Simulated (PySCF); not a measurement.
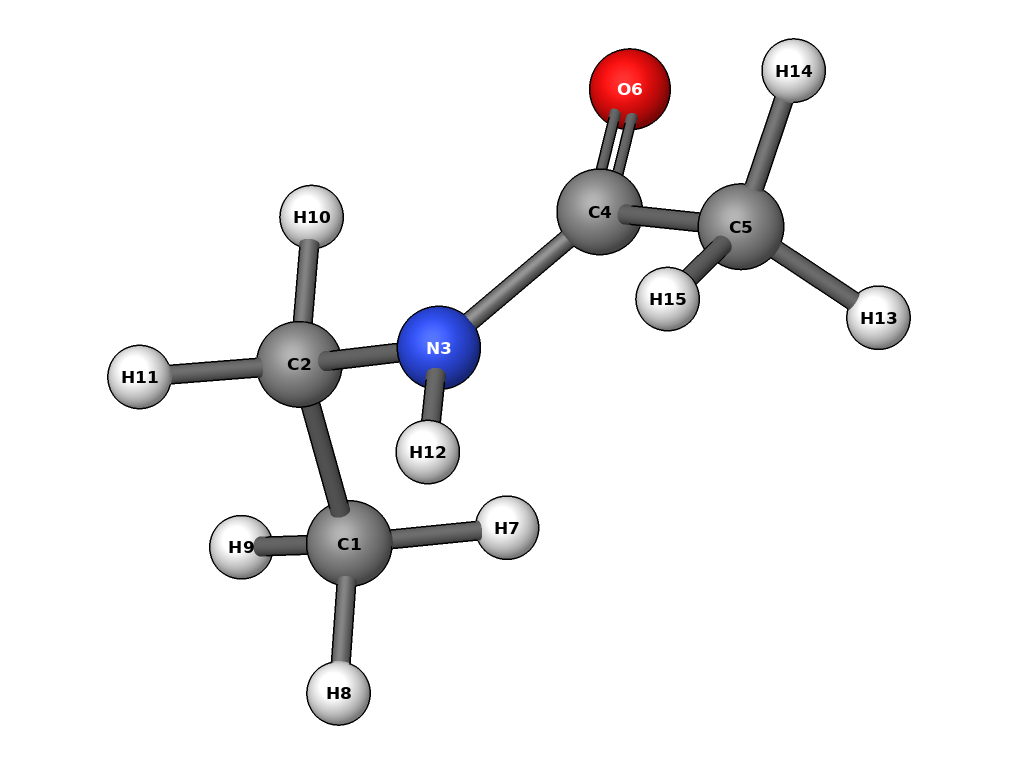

The questions are on isotropic NMR shieldings of the H atoms. The geometry was computed by an optimisation with PBE0-D3(BJ)/def2-SVP. No frequency run is at hand to confirm it as a minimum. Properties computed with GIAO PBE0/pcSseg-1 NMR shielding, non-relativistic, gas phase (PySCF 2.14.0).

List the isotropic NMR shieldings of the H atoms.

```json
{"atom": "H7", "σ (ppm)": "30.10"}
{"atom": "H8", "σ (ppm)": "30.42"}
{"atom": "H9", "σ (ppm)": "30.36"}
{"atom": "H10", "σ (ppm)": "27.14"}
{"atom": "H11", "σ (ppm)": "28.91"}
{"atom": "H12", "σ (ppm)": "26.88"}
{"atom": "H13", "σ (ppm)": "29.19"}
{"atom": "H14", "σ (ppm)": "29.41"}
{"atom": "H15", "σ (ppm)": "29.98"}
```

Timing: the PBE0/pcSseg-1 NMR shielding run behind this (15 atoms in its input) took 15 s on one thread (processor not recorded).
